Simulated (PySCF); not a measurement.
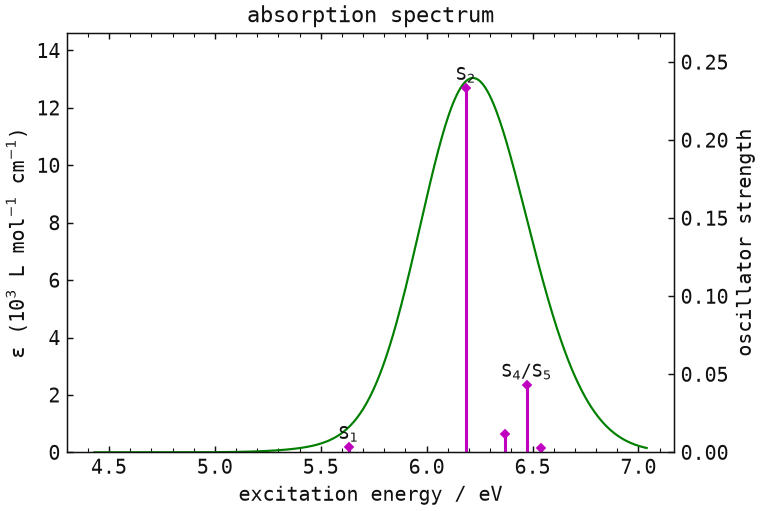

Computed absorption of C₆H₉N, SMILES Cc1cccn1C. Vertical TDDFT excitations, PBE0/def2-SVPD (IEF-PCM acetonitrile), PySCF, at a PBE0-D3(BJ)/def2-SVP geometry (no frequency check). Only the first 6 singlet excitations are included; each is broadened by a Gaussian of 1/e half-width 0.33 eV. Sticks give oscillator strengths (right axis). States within 0.01 eV of each other are merged, with their strengths summed. The highest state may be half of a pair whose partner wasn't computed.

Q: Which of the computed transitions is the brightest, and what character does the calculation give it?

A: S2 at 6.18 eV (200 nm), f = 0.234, mainly HOMO → LUMO+1 (95 %).

Q: Where is the lowest singlet, and is it bright?

A: S1 lies at 5.63 eV (220 nm) with f = 0.004, mainly HOMO → LUMO (96 %); it is dark or nearly so.

Caveats: states above the negative HOMO energy depend on the basis; core orbitals are frozen in the response.

Cost: the TDDFT PBE0/def2-SVPD run behind this (16 atoms in its input) took 75 s on one thread (processor not recorded).
